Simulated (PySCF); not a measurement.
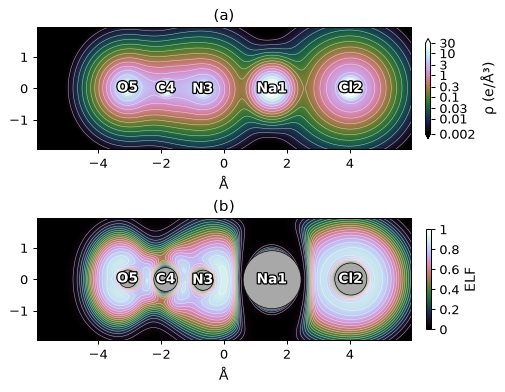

Figure 1: CClNNaO (charge −1). (a) electron density; (b) electron localisation function on a plane that holds the molecular axis. Grey discs cover the atomic cores in the ELF map.

Geometry: PBE0-D3(BJ)/def2-SVPD.

These are results of PySCF 2.14.0, wB97M-D3(BJ)/def2-TZVPD, SCF density, gas phase, not measurements.

```xyz
5

Na    0.8280   -0.0232    0.2492
Cl   -1.1508   -0.4193   -1.2286
N     2.5587    0.3167    1.5475
C     3.5148    0.4778    2.2420
O     4.4805    0.6405    2.9441
```

Q: What does the map show?

A: The section cuts through Na, Cl, N, C and O sites. C–N (1.19 Å): ρ at the midpoint is about 3.3 e/Å³; the ELF peaks at about 0.85 between the atoms: a short, multiple covalent bond. C–O (1.21 Å): the density is about 3.3 e/Å³ at the midpoint; the ELF peaks at about 0.85 between the atoms; a multiple bond. Na–N (2.19 Å): the density is about 0.26 e/Å³ at the midpoint; the ELF peaks at about 0.90 in the valence shell of N, 0.7 Å from its nucleus, and is about 0.20 at the midpoint; an ionic contact with no shared pair. Na–Cl (2.50 Å): the density is about 0.27 e/Å³ at the midpoint; the ELF peaks at about 0.85 in the valence shell of Cl, 0.8 Å from its nucleus, and falls to about 0.05 next to Na; an ionic contact with no shared pair. The ELF also peaks beside O5, away from the bonds: lone-pair regions.

Time and hardware: the PySCF run behind this (5 atoms in its input) took 35 s on one thread of Arm Neoverse V2, with a peak memory of 0.64 GiB. The host was shared with other jobs.
